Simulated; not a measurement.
C2HFGe: single-point calculation

C2HFGe, computed with B3LYP/def2-SVP, RKS.

The geometry was optimised with PBE0/def2-SVP.

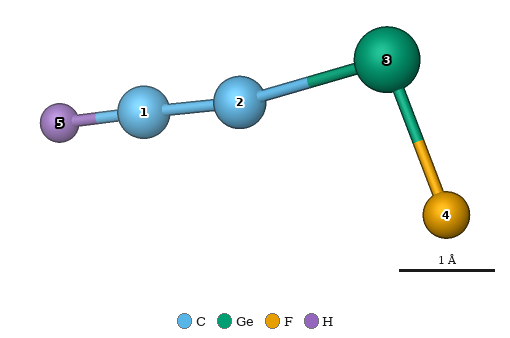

Figure 1. The structure (ball-and-stick view, seen at an oblique angle; atoms are numbered from 1 in the order of the input). Sticks mark near contacts. Bond lengths as drawn: C–C 1.22 Å, C–Ge 1.95 Å, C–H 1.08 Å and F–Ge 1.76 Å.

**Input**
```yaml
crystal:
  periodic: [false, false, false]
  atoms:
    - symbol: C
      position_ang: [-0.168939, 0.528324, 1.674318]
    - symbol: C
      position_ang: [-0.140862, 0.285040, 0.476530]
    - symbol: Ge
      position_ang: [-0.355910, -0.230156, -1.393142]
    - symbol: F
      position_ang: [1.158505, 0.450824, -1.966513]
    - symbol: H
      position_ang: [-0.174194, 0.752669, 2.727707]
basis:
  gaussian: {orbitals: def2-SVP}
hamiltonian: {xc: {name: B3LYP}}
```

Machine: 1 thread of Arm Neoverse V1, 24 GiB of memory available, shared host.

Command:
```bash
dft run input.yaml --threads 1 --pin off --max-ram 3480MiB --events-out events.jsonl --progress --plain --runs-dir runs
```

**The program's output**
```
Functional definition: B3LYP
  name "B3LYP"
  parameter a0 = 0.2
  parameter ax = 0.72
  parameter ac = 0.81
  exchange = (1 - a0 - ax)*slater_x + ax*b88_x + a0*exact_x
  correlation = (1 - ac)*vwn_rpa_c + ac*lyp_c
783 factors; integrals over basis functions are off by at most 1.4e-3 eV
mean field evaluation 1: about -61307.7793 eV, gradient 5.3e1 eV
mean field evaluation 2: about -61289.7759 eV, gradient 1.0e2 eV
mean field evaluation 4: about -61313.7366 eV, gradient 1.4e1 eV
mean field evaluation 8: about -61314.2864 eV, gradient 5.6e-1 eV
mean field evaluation 16: about -61314.2868 eV, gradient 4.2e-5 eV
mean field -61314.28681190 eV, -2253.2584800209 hartree, gradient 1.1e-5 eV, S^2 0.000000; 0 other end points of the search recorded, 0 dependent functions left out
reference -61314.28701397 eV, -2253.2584874469 hartree; 27, 27 occupied and 52, 52 virtual orbitals, 783 factors
Total energy: -61314.28701397 eV, -2253.2584874469 hartree
```

**Results in brief**

- outcome: converged
- total energy: −2253.258487 hartree
- basis functions: 79
- SCF solution under orbital rotations: stable
- wall time: 2.2 s
- peak memory: 0.14 GiB
